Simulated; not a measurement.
# PtSe2 monolayer (1T): modes against uniaxial strain along the armchair direction, normal to a, with the width clamped

Wanted: the shifts of the zone-centre modes of PtSe2 monolayer (1T) with strain.

Main program and level: unnamed code; DFT PBE, scalar-relativistic, plane waves, PAW; PAW set soft_1.

**1. The structure**

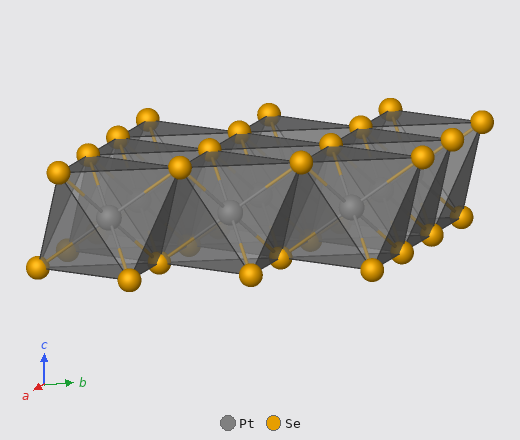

Start, viewed slightly off an axis; platinum grey, selenium orange. 2×2×1 cells are drawn. Some periodic images of atoms are drawn too.

The cell holds 3 atoms: 1 Pt and 2 Se. Its edges and angles: a = 3.650 Å, b = 3.650 Å, c = 29.927 Å, α = 90.0°, β = 90.0°, γ = 120.0°. Vacuum lies along c. The height across the vacuum is the one that the program set for its solve, not the one typed.

**2. A rough relaxation first**

The start is far from rest, so a relaxation with loose tolerances brings it close first. The program lengthens the typed cell of 20.0 Å along the normal to 29.9 Å, as its cut-off of the electrostatics needs, and moves no atom.

input.yaml reads:

```yaml
crystal:
  lattice:
    - [3.65, 0.0, 0.0]
    - [-1.825, 3.16099, 0.0]
    - [0.0, 0.0, 20.0]
  atoms:
    - { symbol: Pt, position: [0.0, 0.0, 0.5] }
    - { symbol: Se, position: [0.333333, 0.666667, 0.57659] }
    - { symbol: Se, position: [0.666667, 0.333333, 0.42341] }
  periodic: [true, true, false]
kpoints:
  mp_grid: { grid: [6, 6, 1] }
hamiltonian:
  xc: pbe
  pseudopotentials: { kind: paw, paw: { folder: soft_1 } }
scf:
  occupations: { method: gaussian, width: 0.1 }
output:
  forces: true
  stress: true
  eigenvalues: true
relax:
  adjacent_minimum: "off"
  f_tol: 0.05
  max_steps: 80
  cell: { stress_2d_tol: 0.02 }
```

Command:

```bash
$ dft run input.yaml --threads 4 --pin off --max-ram 16384MiB --backend cpu --events-out ev --progress --plain --runs-dir out
```

Numbers of over 12 decimals in the logs are rounded to 6 here.

The program printed:

```text
[...]
F+E_penalty+E_count = -23464.07068039 eV   max|allowed force component| = 2.202e-4 eV/Å   (the final SCF, on the basis selected at the relaxed cell)
  cell:  # Å, volume = 364.5280 Å³
    - [3.750309, 0.0, 0]
    - [-1.875155, 3.247863, 0]
    - [0, 0, 29.927200]
  atoms:
    - { symbol: Pt, position: [0, 0, 0.334144] }
    - { symbol: Se, position: [0.333333, 0.666667, 0.377774] }
    - { symbol: Se, position: [0.666667, 0.333333, 0.290514] }
[key lines of the parts left out:]
SCF converged after 9 iterations
Free energy (F): -23464.070680 eV
Fermi energy:    -4.910321 eV
P = ½ c Tr σ = 0.0028 N/m
```

Wall time 7.7 s (4 threads of Arm Neoverse V2, shared host); peak memory 0.69 GiB; 28 s of CPU time.

Relaxation path:

```
step  energy less that of the first step (eV)  largest force component (eV/Å)  volume (Å³)
   1                                   0.0000                          1.6676       345.29
   2                                  -0.2981                          0.2810       346.18
   3                                  -0.3477                          0.0559       360.28
   4                                  -0.3502                          0.0097       364.50
   5                                  -0.3502                          0.0004       364.53
  6*                                  -0.3510                          0.0002       364.53
```

Relaxation steps marked * repeat the geometry before them on a plane-wave basis chosen anew for their cell, so energy and pressure can jump there.

Forces are held to the 12 operations that the run works with; a distortion that breaks them can't arise in this run.

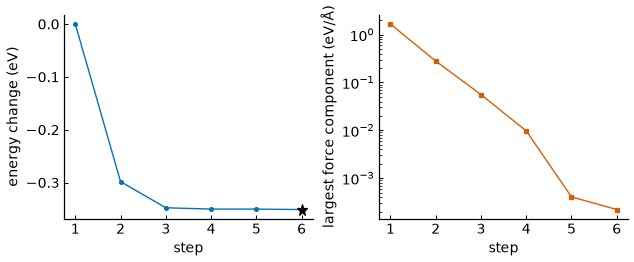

Energy and largest force along the relaxation. Stars mark steps on a basis chosen anew.

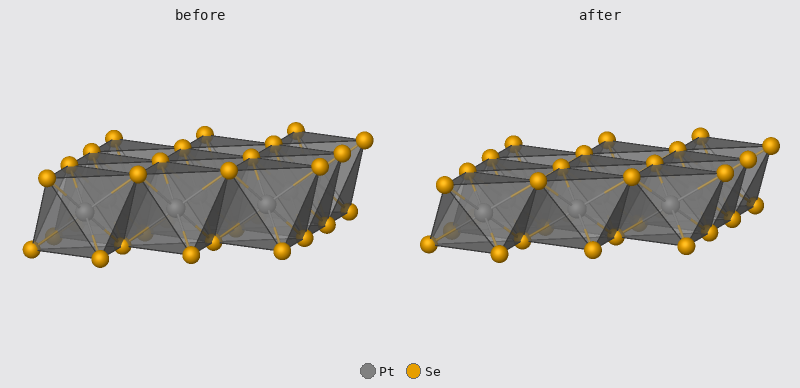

Before and after, at one scale.

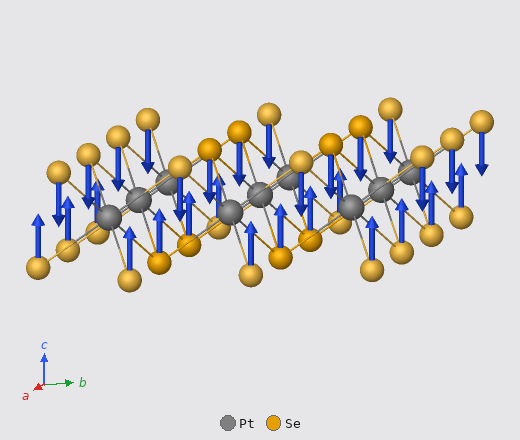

Displacements in the relaxation, exaggerated, measured against the changing cell; the longest in the cell stands for 0.23 Å. 2×2×1 cells are drawn. Some periodic images of atoms are drawn too.

```
cell as run  before  after  change
      a (Å)   3.650  3.750  +2.7 %
      b (Å)   3.650  3.750  +2.7 %
```

The atoms that moved most (Å, along periodic axes as changes of fractional coordinates times the final cell, across vacuum about the mean position):

```
atom     dx     dy      dz  length
 Se2  0.000  0.000  -0.226   0.226
 Se3  0.000  0.000   0.226   0.226
```

The relaxed structure:

```cif
data_structure
_symmetry_space_group_name_H-M 'P 1'
_symmetry_Int_Tables_number 1
_cell_length_a 3.7503
_cell_length_b 3.7503
_cell_length_c 29.9272
_cell_angle_alpha 90.000
_cell_angle_beta 90.000
_cell_angle_gamma 120.000
_cell_volume 364.53
loop_
_atom_site_label
_atom_site_type_symbol
_atom_site_fract_x
_atom_site_fract_y
_atom_site_fract_z
_atom_site_occupancy
Pt1 Pt 0.00000 0.00000 0.33414 1
Se2 Se 0.33333 0.66667 0.37777 1
Se3 Se 0.66667 0.33333 0.29051 1
```

A gap read on the k-mesh alone can miss the band edges.

This step gave:

- gap on the k-mesh: 1.670 eV
- area per atom: 4.06 Å²

The relaxation ends with a largest force component of 2.2e-4 eV/Å.

**3. Bringing the structure to rest**

Harmonic phonons are second derivatives at a point where the forces vanish, and they are wanted at zero stress, so atoms and cell are relaxed first.

input.yaml reads:

```yaml
crystal:
  lattice:
    - [3.7503094601, 0.0, 0.0]
    - [-1.87515473, 3.2478632645, 0.0]
    - [0.0, 0.0, 29.9272]
  atoms:
    - { symbol: Pt, position: [0.0, 0.0, 0.3341441899] }
    - { symbol: Se, position: [0.3333333333, 0.6666666667, 0.3777740492] }
    - { symbol: Se, position: [0.6666666667, 0.3333333333, 0.2905143306] }
  periodic: [true, true, false]
kpoints:
  mp_grid: { grid: [9, 9, 1] }
hamiltonian:
  xc: pbe
  pseudopotentials: { kind: paw, paw: { folder: soft_1 } }
scf:
  occupations: { method: gaussian, width: 0.02 }
output:
  forces: true
  stress: true
  eigenvalues: true
  write_density: true
  write_potential: true
  elf: true
  volumetric_format: npy
relax:
  adjacent_minimum: "off"
  f_tol: 0.005
  max_steps: 80
  cell: { stress_2d_tol: 0.02 }
```

The program printed:

```text
[...]
Crystal: 3 atoms, lattice volume = 364.528 Å³
Basis set: ecut = 420 eV, 7157 PW (Γ), exchange–correlation on 54×54×432 points (8 copies of the dense FFT grid, shifted against one another)
Bands: 30, of which v1, the nominal top of the filled ones, is band 25 counted from 1 (24 counted from 0)
Symmetry: 12 space group operations
[...]
k-points: 12 of 81
[...]
SCF iter   1: F=—  HF=-23464.888152 eV  |F-HF|=—  |Δ(HF+E_count)|=         —  Δρ=3.36e-2  dr2=4.56e0  ethr=3.10e-3  ⟨swp⟩=13.5  Hψ=2225  notcnv=0
[...]
SCF iter   9: F=-23464.071110 eV  HF=-23464.071110 eV  |F-HF|=1.02e-8  |Δ(HF+E_count)|=   7.26e-8  Δρ=2.08e-6  dr2=1.95e-8  ethr=2.00e-10  ⟨swp⟩=24.8  Hψ=3392  notcnv=0
SCF 1 converged in 9 iterations: F = -23464.071110 eV  dr2 = 1.95e-8
[...]
relax step   1: F+E_penalty+E_count = -23464.07110993 eV  Δ(F+E_penalty+E_count) = +0.000e0 eV  max|allowed force component| = 1.223e-2 eV/Å  Δτ_max = 0.0000 Å  P = -0.018 N/m  Ω = 364.528 Å³  fix = [c, alpha, beta]  reactions: c -0.000 N/m  (9 SCF iters, dr2 threshold 1.00e-7 eV, accepted)
Crystal: 3 atoms, lattice volume = 364.083 Å³
Basis set: ecut = 420 eV, 7133 PW (Γ), exchange–correlation on 54×54×432 points (8 copies of the dense FFT grid, shifted against one another)
[...]
SCF iter   6: F=-23464.071141 eV  HF=-23464.071141 eV  |F-HF|=9.68e-10  |Δ(HF+E_count)|=   1.03e-8  Δρ=4.38e-7  dr2=1.36e-9  ethr=1.87e-11  ⟨swp⟩=15.9  Hψ=3036  notcnv=0
SCF 2 converged in 6 iterations: F = -23464.071141 eV  dr2 = 1.36e-9
relax step   2: F+E_penalty+E_count = -23464.07114059 eV  Δ(F+E_penalty+E_count) = -3.067e-5 eV  max|allowed force component| = 1.637e-2 eV/Å  Δτ_max = 0.0038 Å  P = -0.040 N/m  Ω = 364.083 Å³  energy of the carried Pulay correction = +1.950e-5 eV  fix = [c, alpha, beta]  reactions: c -0.000 N/m  (6 SCF iters, dr2 threshold 9.35e-9 eV, accepted)
Crystal: 3 atoms, lattice volume = 364.182 Å³
[...]
SCF iter   5: F=-23464.071160 eV  HF=-23464.071160 eV  |F-HF|=2.06e-9  |Δ(HF+E_count)|=   1.26e-8  Δρ=1.19e-6  dr2=8.51e-9  ethr=3.35e-11  ⟨swp⟩=13.9  Hψ=3263  notcnv=0
SCF 3 converged in 5 iterations: F = -23464.071160 eV  dr2 = 8.51e-9
relax step   3: F+E_penalty+E_count = -23464.07115962 eV  Δ(F+E_penalty+E_count) = -1.903e-5 eV  max|allowed force component| = 1.405e-3 eV/Å  Δτ_max = 0.0016 Å  P = -0.012 N/m  Ω = 364.182 Å³  energy of the carried Pulay correction = +1.519e-5 eV  fix = [c, alpha, beta]  reactions: c -0.000 N/m  (5 SCF iters, dr2 threshold 1.67e-8 eV, accepted)
[...]
SCF iter   1: F=—  HF=-23464.071056 eV  |F-HF|=—  |Δ(HF+E_count)|=         —  Δρ=1.69e-6  dr2=9.98e-9  ethr=4.73e-7  ⟨swp⟩=6.2  Hψ=3755  notcnv=0
eigensolver tolerance schedule: the retry pair's looser diagonalisation over-reported the residual by 23710.38 of it (diagonalisation noise at an unbounded share of the residual, at the tolerance the schedule requests for it); recorded, not acted on — ethr = c·dr2/N_el stays at c = 1.0e-1
[...]
SCF iter   2: F=—  HF=-23464.071143 eV  |F-HF|=—  |Δ(HF+E_count)|=   8.66e-5  Δρ=1.08e-6  dr2=4.58e-9  ethr=2.00e-11  ⟨swp⟩=5.9  Hψ=1380  notcnv=0
[...]
SCF iter   6: F=-23464.071143 eV  HF=-23464.071143 eV  |F-HF|=7.28e-12  |Δ(HF+E_count)|=  1.46e-10  Δρ=3.31e-8  dr2=2.64e-12  ethr=1.00e-12  ⟨swp⟩=11.1  Hψ=2153  notcnv=0
SCF 4 converged in 6 iterations: F = -23464.071143 eV  dr2 = 2.64e-12
relax step   4: F+E_penalty+E_count = -23464.07114285 eV  Δ(F+E_penalty+E_count) = +1.677e-5 eV  max|allowed force component| = 1.415e-3 eV/Å  Δτ_max = 0.0000 Å  P = -0.012 N/m  Ω = 364.182 Å³  fix = [c, alpha, beta]  reactions: c -0.000 N/m  stress off target by 1.17e-2 N/m on what of the cell is left free  SCF on the basis re-selected at this cell (its energy is not comparable with the rows above)  (6 SCF iters)
basis re-selected at this cell: Δ(F+E_penalty+E_count) = +1.677e-5 eV, ΔP = +0.000 N/m vs the last step (what re-selecting the basis moved, of the pressure what is left beyond the Pulay correction that the steps carried, after the strain that the cell walked since its last selection, with what the two solves' SCF thresholds leave and, on support functions, any second-order correction that the steps lacked; it is no m [...]
SCF converged after 6 iterations
Free energy (F): -23464.071143 eV
[...]
Internal energy: -23464.071143 eV  (E = F + TS)
E sigma→0 (E₀):  -23464.071143 eV
Fermi energy:    -5.036555 eV
[...]
--- Forces (eV/Å), atoms counted from 1 ---
  atom   1  Pt     0.00000000     0.00000000     0.00000000
  atom   2  Se    -0.00000000     0.00000000    -0.00141479
  atom   3  Se     0.00000000    -0.00000000     0.00141479
  max |Σ_I F_I| component: 2.31e-18 eV/Å
--- 2D stress c σ (N/m, compression-positive) ---
       -0.011662       0.000000       0.000000
        0.000000      -0.011662      -0.000000
        0.000000      -0.000000      -0.000000
  P = ½ c Tr σ = -0.0117 N/m
--- Band table (eV; the first three rows and the last of 12) ---
  k-point 0: bands = [... 21 lower, -6.9136, -6.2761, -5.7313, -5.7313, -2.7773, -2.7773, -1.2079 (-1.2080°), -0.4557, ... 1 higher]
  k-point 1: bands = [... 21 lower, -7.3259, -6.0624, -5.7950, -5.7379, -3.5351, -2.9544, -0.7714 (-0.7716°), -0.2488, ... 1 higher]
  k-point 2: bands = [... 21 lower, -7.8215, -6.1100, -5.9635, -5.8512, -4.3415, -3.1595, -0.0615 (-0.0619°), 0.0817, ... 1 higher]
  k-point 11: bands = [... 21 lower, -8.1801, -7.8851, -6.6643, -6.6643, -3.9127, -3.9127, 0.3722, 2.4483, ... 1 higher]
  ° read free of the cell's end (the report's vacuum.weakly_bound_levels)
--- Relaxed structure (3 steps of the walk, 3 accepted, 1 SCFs on fresh bases) ---
[...]
cell:  # Å, volume = 364.1816 Å³
    - [3.748527, -2.8853841558239354e-11, 0]
    - [-1.874264, 3.246320, 0]
    - [0, 0, 29.9272]
  atoms:
    - { symbol: Pt, position: [0, 0, 0.334144] }
    - { symbol: Se, position: [0.333333, 0.666667, 0.377848] }
    - { symbol: Se, position: [0.666667, 0.333333, 0.290441] }
```

Run time: 9.1 s. Hardware: 4 threads; peak memory 0.76 GiB; 33 s of CPU time.

Little changed from the start: no atom moved by 0.005 Å and no cell edge by 0.1 %.

Numbers from this step:

- gap on the k-mesh: 1.390 eV
- area per atom: 4.056 Å²

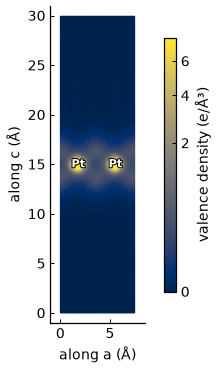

Valence density in the ac plane at fractional y = 0.000, with atoms of Pt within 0.2 Å of it. It is the smooth field of the valence electrons, not physical close to the nuclei. The map starts off the cell's origin, so that atoms lie inside it. The colour scale is stretched toward low values.

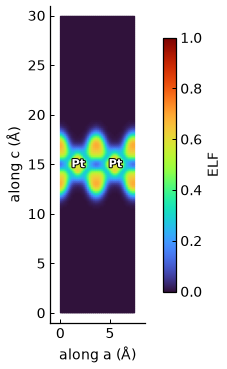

ELF in the ac plane at fractional y = 0.000, with atoms of Pt within 0.2 Å of it. It is the smooth field of the valence electrons, not physical close to the nuclei. The map starts off the cell's origin, so that atoms lie inside it.

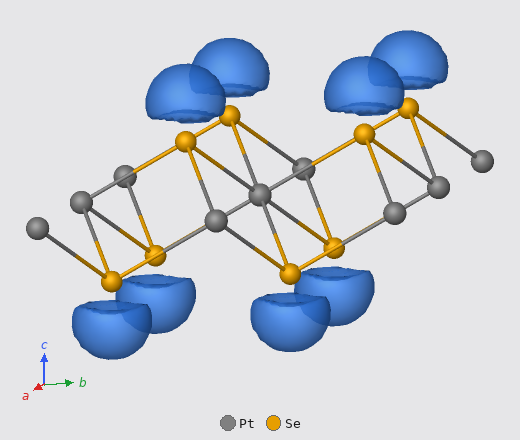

Surface of ELF = 0.81. 2×2×1 cells are drawn.

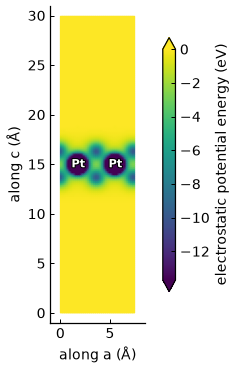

Electrostatic potential energy in the ac plane at fractional y = 0.000, with atoms of Pt within 0.2 Å of it. With pseudopotentials it is smooth inside the atoms' cores, unlike the true potential. The map starts off the cell's origin, so that atoms lie inside it.

**4. Tight relaxation**

Phonons need small forces and stress, so the relaxation is finished with tight tolerances on 9×9×1 k points.

input.yaml, the sections that differ from step 3:

```yaml
crystal:
  lattice:
    - [3.7485271296, 0.0, 0.0]
    - [-1.8742635648, 3.246319721, 0.0]
    - [0.0, 0.0, 29.9272]
  atoms:
    - { symbol: Pt, position: [0.0, 0.0, 0.3341441899] }
    - { symbol: Se, position: [0.3333333333, 0.6666666667, 0.3778475373] }
    - { symbol: Se, position: [0.6666666667, 0.3333333333, 0.2904408425] }
  periodic: [true, true, false]
scf:
  occupations: { method: fixed }
relax:
  adjacent_minimum: "off"
  f_tol: 0.001
  max_steps: 60
  cell: { stress_2d_tol: 0.002 }
# kpoints, hamiltonian, output: as in step 3
```

The program printed:

```text
[...]
Crystal: 3 atoms, lattice volume = 364.182 Å³
Basis set: ecut = 420 eV, 7157 PW (Γ), exchange–correlation on 54×54×432 points (8 copies of the dense FFT grid, shifted against one another)
Bands: 30, of which v1, the nominal top of the filled ones, is band 25 counted from 1 (24 counted from 0)
Symmetry: 12 space group operations
[...]
k-points: 12 of 81
[...]
° read free of the cell's end (the report's vacuum.weakly_bound_levels)
--- Relaxed structure (3 steps of the walk, 3 accepted, 1 SCFs on fresh bases) ---
[...]
cell:  # Å, volume = 364.1094 Å³
    - [3.748155, 0.0, 0]
    - [-1.874078, 3.245998, 0]
    - [0, 0, 29.9272]
  atoms:
    - { symbol: Pt, position: [0, 0, 0.334144] }
    - { symbol: Se, position: [0.333333, 0.666667, 0.377851] }
    - { symbol: Se, position: [0.666667, 0.333333, 0.290437] }
[key lines of the parts left out:]
SCF converged after 10 iterations
Free energy (F): -23464.071143 eV
Fermi energy:    -5.730686 eV
P = ½ c Tr σ = 0.0005 N/m
```

Wall time 11 s (4 threads); peak memory 0.76 GiB; 41 s of CPU time.

Little changed from the start: no atom moved by 0.005 Å and no cell edge by 0.1 %.

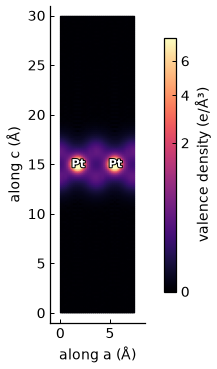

Valence density in the ac plane at fractional y = 0.000, with atoms of Pt within 0.2 Å of it. It is the smooth field of the valence electrons, not physical close to the nuclei. The map starts off the cell's origin, so that atoms lie inside it. The colour scale is stretched toward low values.

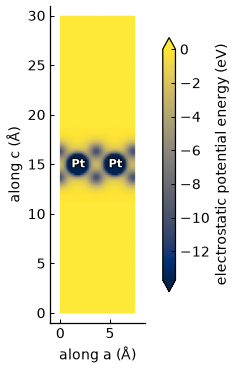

Electrostatic potential energy in the ac plane at fractional y = 0.000, with atoms of Pt within 0.2 Å of it. With pseudopotentials it is smooth inside the atoms' cores, unlike the true potential. The map starts off the cell's origin, so that atoms lie inside it.

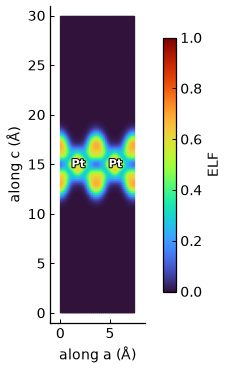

ELF in the ac plane at fractional y = 0.000, with atoms of Pt within 0.2 Å of it. It is the smooth field of the valence electrons, not physical close to the nuclei. The map starts off the cell's origin, so that atoms lie inside it.

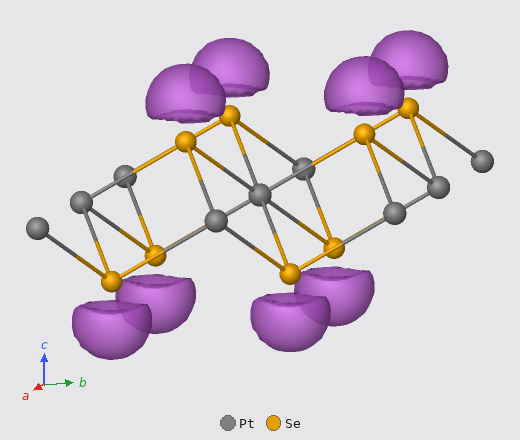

Surface of ELF = 0.81. 2×2×1 cells are drawn.

The largest force component left is 0.30 meV/Å, within the tolerances set.

(Continued in part 2 of 3.)

[Logs are printed without paths, hosts, clocks, repeated set-up lines and the standing remarks that a program may print on its own settings, such as how far it seeks lower states.]

[Hosts, paths, dates, database ids (printed as entryN), source tags and the programs' standing remarks are cut or masked in the printed files.]
